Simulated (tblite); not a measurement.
Geometry relaxation of C3H12PSi2 (part 2 of 4)

The same run, continued: C3H12PSi2, multiplicity 2; GFN2-xTB geometry optimisation, gas phase (tblite 0.8.0). It belongs to a series of runs on one base structure; here: H added to sp2 C.

Geometry of the input (Å):
```
C  -3.0020  -0.4255  0.8331
C  -1.8672  -0.0840  -0.0679
C  -0.5522  -0.7326  0.4385
Si 0.9541  -0.3696  -0.6165
Si 1.5260  1.8511  -0.4385
P  2.6156  -1.6735  0.1228
H  -3.8590  0.2526  0.8894
H  -3.1029  -1.4088  1.2683
H  -1.7577  0.9992  -0.0968
H  -2.1018  -0.4296  -1.0692
H  -0.3658  -0.4083  1.4636
H  -0.7008  -1.8207  0.4772
H  0.6894  -0.7537  -2.0124
H  1.8132  2.1997  0.9697
H  0.4080  2.7153  -0.9310
H  2.7407  2.1375  -1.2414
H  2.8889  -0.9711  1.3296
H  3.6648  -1.0718  -0.6100
```

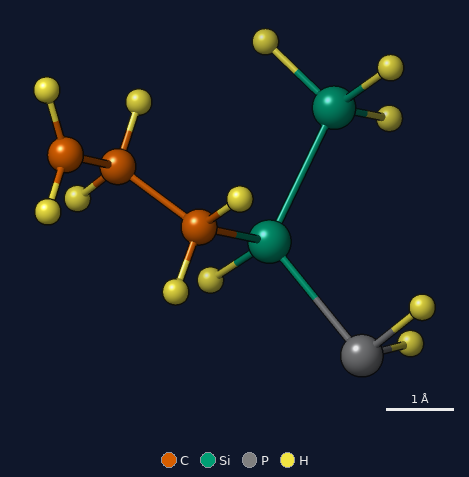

*The geometry at step 57 of the log (ball-and-stick view, seen at a tilt).*

Trajectory as extended XYZ, continued
```
18
Properties=species:S:1:pos:R:3:forces:R:3 step=32 energy=-500.92419
C    -3.0176   -0.4267    0.7844    0.0110   0.0060   0.0060
C    -1.8443   -0.1108   -0.0452   -0.0060  -0.0140  -0.0140
C    -0.5666   -0.7782    0.4726    0.0110   0.0010   0.0000
Si    0.9640   -0.3409   -0.5845    0.0320   0.0010  -0.0030
Si    1.5158    1.9258   -0.4596   -0.0100   0.0060  -0.0020
P     2.5829   -1.7466    0.1199   -0.0040   0.0220  -0.0090
H    -3.8008    0.2887    0.9390    0.0130   0.0050   0.0080
H    -3.1150   -1.3984    1.2288   -0.0060   0.0060  -0.0180
H    -1.7070    0.9733   -0.1119   -0.0080  -0.0200   0.0230
H    -1.9989   -0.4627   -1.0780   -0.0170   0.0030  -0.0180
H    -0.4087   -0.4832    1.5123    0.0020   0.0120   0.0080
H    -0.7077   -1.8612    0.4782   -0.0200  -0.0010   0.0120
H     0.6751   -0.8018   -1.9616    0.0230   0.0030   0.0190
H     1.7922    2.3318    0.9231    0.0100   0.0080   0.0030
H     0.4484    2.8045   -0.9446   -0.0100  -0.0170  -0.0090
H     2.7137    2.2439   -1.2424    0.0000  -0.0040   0.0100
H     2.8793   -1.0351    1.2692   -0.0100  -0.0080  -0.0210
H     3.5865   -1.1163   -0.5914   -0.0100  -0.0070   0.0040
18
Properties=species:S:1:pos:R:3:forces:R:3 step=36 energy=-500.92504
C    -3.0153   -0.4239    0.7842   -0.0040  -0.0150  -0.0020
C    -1.8421   -0.1140   -0.0471   -0.0030   0.0060   0.0100
C    -0.5645   -0.7812    0.4758   -0.0160   0.0070  -0.0110
Si    0.9700   -0.3379   -0.5779   -0.0280  -0.0010   0.0230
Si    1.5127    1.9321   -0.4590    0.0010  -0.0070   0.0090
P     2.5826   -1.7518    0.1176   -0.0150  -0.0110  -0.0080
H    -3.7915    0.2970    0.9490    0.0230   0.0060   0.0070
H    -3.1244   -1.4009    1.2131   -0.0120  -0.0140  -0.0020
H    -1.7059    0.9695   -0.1094    0.0140   0.0010  -0.0140
H    -1.9983   -0.4678   -1.0800    0.0060   0.0160   0.0190
H    -0.4102   -0.4865    1.5173   -0.0050   0.0100  -0.0270
H    -0.7125   -1.8638    0.4820    0.0220   0.0120   0.0030
H     0.6795   -0.7887   -1.9567    0.0200  -0.0100   0.0000
H     1.7890    2.3504    0.9208    0.0030   0.0030  -0.0100
H     0.4409    2.8003   -0.9528   -0.0060  -0.0150  -0.0050
H     2.7104    2.2466   -1.2442   -0.0050   0.0010   0.0130
H     2.8815   -1.0456    1.2679    0.0030   0.0030  -0.0010
H     3.5895   -1.1276   -0.5923    0.0020   0.0090  -0.0040
18
Properties=species:S:1:pos:R:3:forces:R:3 step=40 energy=-500.92584
C    -3.0144   -0.4246    0.7834   -0.0110   0.0010  -0.0060
C    -1.8410   -0.1159   -0.0467    0.0000   0.0080  -0.0040
C    -0.5656   -0.7829    0.4776    0.0120  -0.0030   0.0110
Si    0.9707   -0.3347   -0.5669    0.0130   0.0020  -0.0330
Si    1.5086    1.9366   -0.4569   -0.0050  -0.0100  -0.0030
P     2.5792   -1.7588    0.1137    0.0130   0.0040   0.0110
H    -3.7754    0.3079    0.9629   -0.0070   0.0050   0.0260
H    -3.1381   -1.4073    1.1948   -0.0070  -0.0080  -0.0050
H    -1.7008    0.9664   -0.1106   -0.0010   0.0230  -0.0030
H    -1.9956   -0.4696   -1.0785   -0.0010  -0.0040  -0.0170
H    -0.4135   -0.4873    1.5178   -0.0040   0.0190   0.0220
H    -0.7113   -1.8649    0.4859    0.0150  -0.0150  -0.0080
H     0.6893   -0.7770   -1.9503    0.0060  -0.0120  -0.0060
H     1.7859    2.3723    0.9160   -0.0040   0.0040   0.0110
H     0.4317    2.7919   -0.9629   -0.0020  -0.0110   0.0020
H     2.7053    2.2501   -1.2428    0.0030   0.0010   0.0010
H     2.8850   -1.0578    1.2655    0.0030  -0.0080   0.0050
H     3.5912   -1.1382   -0.5937   -0.0210   0.0050  -0.0050
18
Properties=species:S:1:pos:R:3:forces:R:3 step=43 energy=-500.92629
C    -3.0157   -0.4256    0.7826    0.0030   0.0110  -0.0110
C    -1.8413   -0.1149   -0.0472   -0.0040  -0.0050  -0.0090
C    -0.5653   -0.7828    0.4784    0.0020   0.0170  -0.0020
Si    0.9715   -0.3343   -0.5673    0.0170  -0.0250   0.0120
Si    1.5071    1.9354   -0.4554    0.0110   0.0140   0.0050
P     2.5798   -1.7605    0.1131   -0.0090   0.0060   0.0030
H    -3.7705    0.3116    0.9719    0.0010  -0.0110   0.0260
H    -3.1440   -1.4111    1.1882    0.0020   0.0240  -0.0220
H    -1.6997    0.9685   -0.1111   -0.0130  -0.0250   0.0070
H    -1.9964   -0.4687   -1.0797    0.0080   0.0030   0.0090
H    -0.4149   -0.4819    1.5182    0.0000  -0.0060   0.0000
H    -0.7087   -1.8659    0.4877    0.0070   0.0190   0.0010
H     0.6970   -0.7767   -1.9506   -0.0080  -0.0170  -0.0250
H     1.7855    2.3783    0.9160   -0.0130  -0.0060  -0.0020
H     0.4274    2.7843   -0.9657   -0.0010  -0.0040   0.0040
H     2.7044    2.2502   -1.2403   -0.0010   0.0000  -0.0010
H     2.8859   -1.0608    1.2650    0.0080  -0.0020   0.0110
H     3.5892   -1.1386   -0.5956   -0.0080   0.0080  -0.0060
18
Properties=species:S:1:pos:R:3:forces:R:3 step=47 energy=-500.92711
C    -3.0177   -0.4236    0.7766    0.0030  -0.0020   0.0040
C    -1.8401   -0.1158   -0.0492    0.0020   0.0040   0.0030
C    -0.5633   -0.7806    0.4824   -0.0020   0.0050  -0.0130
Si    0.9768   -0.3350   -0.5615   -0.0200   0.0180  -0.0100
Si    1.5039    1.9395   -0.4525   -0.0030  -0.0170  -0.0090
P     2.5774   -1.7683    0.1133    0.0100  -0.0080   0.0060
H    -3.7530    0.3226    1.0036    0.0180   0.0040   0.0110
H    -3.1615   -1.4153    1.1595    0.0040  -0.0100  -0.0150
H    -1.6976    0.9662   -0.1124   -0.0080   0.0120  -0.0020
H    -1.9906   -0.4713   -1.0807    0.0070  -0.0120  -0.0060
H    -0.4197   -0.4792    1.5233    0.0120  -0.0080  -0.0170
H    -0.6997   -1.8646    0.4901   -0.0190   0.0160   0.0110
H     0.7075   -0.7729   -1.9508   -0.0070  -0.0050   0.0280
H     1.7765    2.4019    0.9131   -0.0150  -0.0140   0.0050
H     0.4163    2.7705   -0.9751    0.0020   0.0050   0.0060
H     2.6995    2.2550   -1.2385    0.0080   0.0060  -0.0060
H     2.8938   -1.0770    1.2677    0.0040   0.0040   0.0020
H     3.5827   -1.1459   -0.6006    0.0040   0.0020   0.0020
18
Properties=species:S:1:pos:R:3:forces:R:3 step=50 energy=-500.92765
C    -3.0177   -0.4224    0.7734    0.0040  -0.0120   0.0050
C    -1.8397   -0.1154   -0.0510   -0.0110   0.0220  -0.0150
C    -0.5629   -0.7774    0.4825   -0.0010  -0.0110   0.0130
Si    0.9775   -0.3336   -0.5581    0.0370  -0.0100   0.0040
Si    1.5020    1.9399   -0.4520    0.0010   0.0140  -0.0110
P     2.5772   -1.7741    0.1141   -0.0050   0.0300  -0.0030
H    -3.7373    0.3301    1.0276    0.0180   0.0100   0.0100
H    -3.1725   -1.4194    1.1366   -0.0030  -0.0280  -0.0070
H    -1.6984    0.9659   -0.1132   -0.0020   0.0290  -0.0180
H    -1.9856   -0.4749   -1.0818   -0.0030  -0.0020   0.0000
H    -0.4199   -0.4782    1.5230    0.0130   0.0270   0.0170
H    -0.6982   -1.8602    0.4941   -0.0260  -0.0350  -0.0080
H     0.7132   -0.7720   -1.9467   -0.0170  -0.0100   0.0060
H     1.7671    2.4140    0.9116   -0.0120  -0.0240  -0.0030
H     0.4092    2.7615   -0.9800    0.0090   0.0060   0.0040
H     2.6976    2.2590   -1.2380   -0.0040   0.0010   0.0040
H     2.9000   -1.0866    1.2698    0.0000   0.0020  -0.0100
H     3.5796   -1.1499   -0.6034    0.0020  -0.0070   0.0120
18
Properties=species:S:1:pos:R:3:forces:R:3 step=54 energy=-500.92958
C    -3.0167   -0.4233    0.7666    0.0040   0.0060  -0.0080
C    -1.8419   -0.1065   -0.0593    0.0310  -0.0250   0.0190
C    -0.5630   -0.7679    0.4819    0.0080  -0.0070   0.0250
Si    0.9839   -0.3363   -0.5558   -0.0240  -0.0170   0.0150
Si    1.5005    1.9373   -0.4550   -0.0120   0.0070   0.0070
P     2.5784   -1.7765    0.1179    0.0010  -0.0180  -0.0050
H    -3.6932    0.3427    1.0928    0.0280  -0.0400   0.0180
H    -3.1934   -1.4351    1.0801   -0.0080   0.0300  -0.0210
H    -1.7081    0.9767   -0.1210    0.0150  -0.0410  -0.0310
H    -1.9767   -0.4804   -1.0862   -0.0230   0.0420   0.0150
H    -0.4122   -0.4612    1.5195   -0.0320   0.0270   0.0130
H    -0.7060   -1.8508    0.5035   -0.0070   0.0100  -0.0150
H     0.7203   -0.7898   -1.9379   -0.0170  -0.0060  -0.0260
H     1.7389    2.4148    0.9119    0.0140  -0.0220   0.0030
H     0.3980    2.7422   -0.9838   -0.0050   0.0310  -0.0260
H     2.6978    2.2675   -1.2331   -0.0050   0.0050   0.0100
H     2.9136   -1.0978    1.2739   -0.0060   0.0250  -0.0010
H     3.5711   -1.1491   -0.6072    0.0390  -0.0070   0.0070
18
Properties=species:S:1:pos:R:3:forces:R:3 step=57 energy=-500.93112
C    -3.0144   -0.4238    0.7625   -0.0040   0.0070   0.0040
C    -1.8397   -0.1048   -0.0613    0.0120  -0.0150   0.0080
C    -0.5627   -0.7662    0.4863    0.0040   0.0130  -0.0130
Si    0.9858   -0.3395   -0.5514   -0.0520   0.0250  -0.0620
Si    1.4978    1.9392   -0.4569   -0.0390  -0.0400  -0.0050
P     2.5784   -1.7786    0.1185    0.0490  -0.0270   0.0150
H    -3.6694    0.3446    1.1230    0.0110  -0.0240   0.0260
H    -3.2040   -1.4400    1.0525   -0.0080   0.0210  -0.0180
H    -1.7091    0.9775   -0.1296    0.0330  -0.0140   0.0060
H    -1.9746   -0.4791   -1.0863   -0.0070  -0.0010  -0.0190
H    -0.4122   -0.4513    1.5222   -0.0480  -0.0200  -0.0040
H    -0.7124   -1.8487    0.5045    0.0190   0.0340   0.0310
H     0.7181   -0.7968   -1.9355   -0.0050   0.0130   0.0270
H     1.7273    2.4132    0.9113    0.0220  -0.0080   0.0240
H     0.3942    2.7405   -0.9890   -0.0010   0.0270  -0.0260
H     2.6961    2.2732   -1.2305    0.0050   0.0060   0.0050
H     2.9190   -1.1008    1.2741   -0.0170   0.0180  -0.0050
H     3.5731   -1.1523   -0.6062    0.0250  -0.0140   0.0040
18
Properties=species:S:1:pos:R:3:forces:R:3 step=61 energy=-500.93605
C    -3.0103   -0.4214    0.7520    0.0040   0.0030  -0.0110
C    -1.8377   -0.0991   -0.0718   -0.0400   0.0390  -0.0480
C    -0.5628   -0.7521    0.4925   -0.0110  -0.0040  -0.0260
Si    0.9851   -0.3465   -0.5516    0.0800  -0.0130   0.0220
Si    1.4836    1.9348   -0.4610    0.0020   0.0170   0.0040
P     2.5881   -1.7876    0.1233   -0.0350   0.0460  -0.0170
H    -3.5898    0.3426    1.2295    0.0050  -0.0050   0.0330
H    -3.2423   -1.4482    0.9584   -0.0320  -0.0110   0.0050
H    -1.7076    0.9806   -0.1466    0.0350   0.0530   0.0350
H    -1.9702   -0.4783   -1.0940    0.0140  -0.0440  -0.0080
H    -0.4203   -0.4226    1.5248   -0.0310  -0.0250  -0.0140
H    -0.7214   -1.8312    0.5218    0.0420  -0.0360   0.0580
H     0.7203   -0.8200   -1.9265   -0.0250   0.0010  -0.0280
H     1.6950    2.4071    0.9143    0.0050  -0.0190  -0.0300
H     0.3789    2.7278   -1.0092    0.0290   0.0080  -0.0050
H     2.6913    2.2881   -1.2169   -0.0410  -0.0180   0.0280
H     2.9323   -1.1069    1.2761   -0.0200   0.0230  -0.0040
H     3.5790   -1.1606   -0.6066    0.0180  -0.0140   0.0060
18
Properties=species:S:1:pos:R:3:forces:R:3 step=65 energy=-500.92611
C    -3.0013   -0.4144    0.7305   -0.3710   0.2320   0.4210
C    -1.8398   -0.0803   -0.1037    0.0780  -0.0700   0.0620
C    -0.5683   -0.7261    0.4991    0.0120  -0.0480   0.0120
Si    0.9930   -0.3643   -0.5529   -0.0660   0.0240  -0.0090
Si    1.4496    1.9274   -0.4720    0.0300  -0.0160  -0.0010
P     2.6023   -1.7896    0.1301   -0.0140   0.0030   0.0130
H    -3.4154    0.3107    1.4470    0.3250  -0.6530  -0.5400
H    -3.3252   -1.4501    0.7741    0.0340   0.4530   0.0660
H    -1.6886    0.9984   -0.1744   -0.0600  -0.0230   0.0020
H    -1.9616   -0.4841   -1.1148    0.0050   0.0340   0.0180
H    -0.4525   -0.3694    1.5261    0.0530   0.0330  -0.0550
H    -0.7279   -1.8036    0.5728    0.0060  -0.0260  -0.0240
H     0.7028   -0.8762   -1.9129    0.0070   0.0370   0.0260
H     1.6364    2.3671    0.9159   -0.0340   0.0290   0.0040
H     0.3653    2.7248   -1.0530    0.0090  -0.0150   0.0310
H     2.6719    2.3147   -1.1789    0.0290  -0.0250  -0.0300
H     2.9448   -1.0973    1.2762   -0.0170   0.0230   0.0020
H     3.6057   -1.1815   -0.6010   -0.0260   0.0070   0.0020
18
Properties=species:S:1:pos:R:3:forces:R:3 step=68 energy=-500.94217
C    -3.0032   -0.4139    0.7347   -0.1600   0.0320   0.1260
C    -1.8380   -0.0855   -0.0968    0.0160  -0.0370   0.0320
C    -0.5666   -0.7346    0.4964    0.0050  -0.0270   0.0140
Si    0.9906   -0.3596   -0.5526   -0.0290   0.0130  -0.0220
Si    1.4564    1.9282   -0.4693    0.0180  -0.0070  -0.0050
P     2.5987   -1.7869    0.1285   -0.0040   0.0040   0.0140
H    -3.4517    0.3125    1.3980    0.1480  -0.2220  -0.1660
H    -3.3109   -1.4451    0.8158    0.0020   0.2040   0.0110
H    -1.6921    0.9943   -0.1659   -0.0280  -0.0280  -0.0020
H    -1.9644   -0.4840   -1.1098    0.0130   0.0220   0.0070
H    -0.4466   -0.3811    1.5230    0.0480   0.0240  -0.0120
H    -0.7236   -1.8127    0.5643    0.0010  -0.0230  -0.0210
H     0.7031   -0.8577   -1.9171    0.0040   0.0220   0.0120
H     1.6498    2.3741    0.9151   -0.0240   0.0260   0.0120
H     0.3705    2.7272   -1.0440    0.0060  -0.0080   0.0230
H     2.6752    2.3049   -1.1876    0.0300  -0.0190  -0.0250
H     2.9394   -1.0944    1.2754   -0.0180   0.0180   0.0010
H     3.6047   -1.1793   -0.5998   -0.0310   0.0060   0.0010
18
Properties=species:S:1:pos:R:3:forces:R:3 step=72 energy=-500.94613
C    -3.0056   -0.4108    0.7311   -0.0620  -0.0880   0.0280
C    -1.8367   -0.0886   -0.0972   -0.0180  -0.0160   0.0160
C    -0.5659   -0.7377    0.4970    0.0020   0.0020   0.0070
Si    0.9881   -0.3590   -0.5530    0.0100   0.0060  -0.0160
Si    1.4562    1.9269   -0.4694    0.0120   0.0060   0.0000
P     2.5975   -1.7849    0.1304   -0.0100  -0.0010   0.0150
H    -3.4305    0.3039    1.4120    0.0620  -0.0650  -0.0470
H    -3.3259   -1.4369    0.8019   -0.0130   0.1270   0.0070
H    -1.6937    0.9914   -0.1641    0.0100  -0.0170  -0.0100
H    -1.9623   -0.4847   -1.1107    0.0090   0.0110   0.0030
H    -0.4432   -0.3750    1.5196    0.0400  -0.0030   0.0150
H    -0.7197   -1.8163    0.5686   -0.0090  -0.0020  -0.0100
H     0.7005   -0.8521   -1.9172    0.0010   0.0060  -0.0140
H     1.6424    2.3756    0.9154   -0.0140   0.0230   0.0040
H     0.3709    2.7253   -1.0456    0.0050  -0.0040   0.0170
H     2.6760    2.3002   -1.1881    0.0260  -0.0160  -0.0150
H     2.9366   -1.0883    1.2751   -0.0160   0.0170   0.0030
H     3.6066   -1.1826   -0.5976   -0.0360   0.0130  -0.0030
18
Properties=species:S:1:pos:R:3:forces:R:3 step=75 energy=-500.94967
C    -3.0122   -0.4063    0.7180    0.0200   0.0000   0.0700
C    -1.8350   -0.0964   -0.1015   -0.0070   0.0060  -0.0050
C    -0.5645   -0.7422    0.5010    0.0130   0.0380  -0.0020
Si    0.9847   -0.3587   -0.5538    0.0300   0.0000  -0.0110
Si    1.4539    1.9261   -0.4699    0.0050   0.0200   0.0030
P     2.5913   -1.7831    0.1365   -0.0060  -0.0130   0.0170
H    -3.3584    0.2808    1.4686    0.0260  -0.0520  -0.0470
H    -3.3759   -1.4148    0.7506   -0.0620  -0.0270   0.0020
H    -1.6907    0.9837   -0.1619    0.0490   0.0010  -0.0310
H    -1.9515   -0.4885   -1.1162   -0.0200  -0.0050   0.0040
H    -0.4370   -0.3607    1.5161    0.0130  -0.0460   0.0320
H    -0.7089   -1.8223    0.5839   -0.0370   0.0510  -0.0020
H     0.6959   -0.8473   -1.9178    0.0000  -0.0060  -0.0300
H     1.6180    2.3870    0.9141    0.0090   0.0090  -0.0020
H     0.3714    2.7216   -1.0530   -0.0090   0.0050  -0.0050
H     2.6775    2.2947   -1.1859    0.0190  -0.0150   0.0050
H     2.9282   -1.0753    1.2747   -0.0070   0.0130   0.0060
H     3.6042   -1.1920   -0.5951   -0.0370   0.0200  -0.0040
18
Properties=species:S:1:pos:R:3:forces:R:3 step=79 energy=-500.95304
C    -3.0083   -0.4105    0.7181    0.0260   0.0070   0.0360
C    -1.8351   -0.1009   -0.1075    0.0560   0.0070   0.0160
C    -0.5610   -0.7348    0.5031    0.0150  -0.0260  -0.0080
Si    0.9861   -0.3613   -0.5618   -0.0330   0.0010   0.0010
Si    1.4520    1.9264   -0.4711    0.0020  -0.0100  -0.0110
P     2.5876   -1.7814    0.1475   -0.0050   0.0160   0.0080
H    -3.2831    0.2450    1.5229   -0.0240  -0.0390   0.0020
H    -3.4373   -1.3955    0.6986    0.0070   0.0450  -0.0190
H    -1.6777    0.9776   -0.1685   -0.0350   0.0230  -0.0200
H    -1.9512   -0.4912   -1.1222   -0.0090  -0.0260   0.0310
H    -0.4277   -0.3512    1.5182   -0.0190  -0.0020  -0.0330
H    -0.7106   -1.8118    0.5992   -0.0040  -0.0150  -0.0220
H     0.6904   -0.8501   -1.9271    0.0170   0.0010   0.0190
H     1.5979    2.3866    0.9154    0.0220   0.0070  -0.0110
H     0.3709    2.7196   -1.0611    0.0090   0.0040  -0.0110
H     2.6849    2.2836   -1.1788   -0.0020   0.0020   0.0210
H     2.9174   -1.0517    1.2746   -0.0030  -0.0020   0.0070
H     3.5960   -1.1920   -0.5911   -0.0180   0.0070  -0.0060
```

Run time: the GFN2-xTB geometry optimisation behind this (18 atoms in its input) took 1.1 s of wall time on one thread of Arm Neoverse V2, with a peak memory of 0.18 GiB. The host was shared, so the time is rough.
